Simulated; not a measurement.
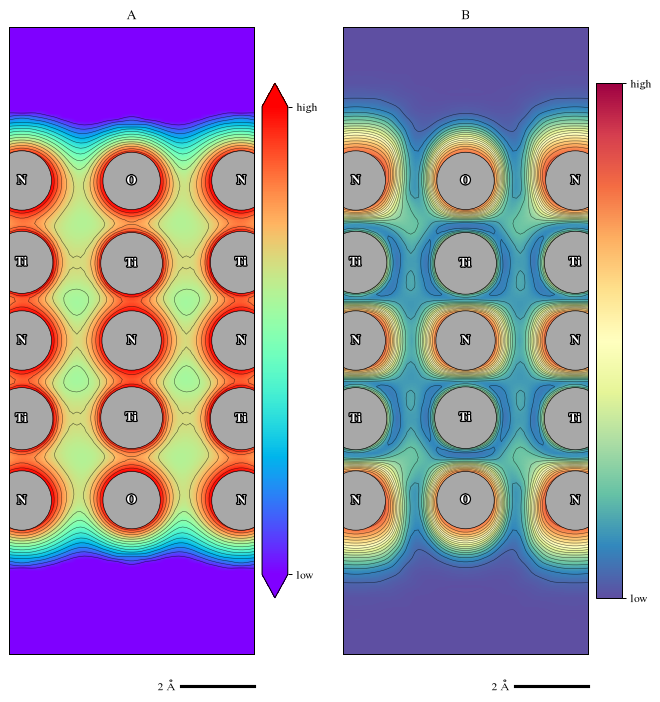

Ti5N4O (slab): 2 fields on the (010) plane of the calculation cell, a cut from vacuum to vacuum, with unlabelled colour scales. Grey discs cover the atomic cores.

Computed without spin polarisation.

Computed with DFT PBE, scalar-relativistic, plane waves, PAW.

**The panels show electron localisation function and valence pseudo-density in some order. Assign them.**

Panel A: valence pseudo-density. Panel B: electron localisation function. From the grid: Ti–N (2.11 Å): ρ is about 0.52 e/Å³ halfway; the ELF peaks at about 0.80 in the valence shell of N, 0.7 Å from its nucleus, and is about 0.20 at the midpoint (no shared electron pair shows on this line).

Timing: the PBE relaxation behind this (40 atoms in its input) needed 7.7 min of wall time on 4 threads of AMD EPYC 7R43 (Zen 3), with a peak memory of 3.9 GiB. The host was shared with other jobs. The program was a development build.
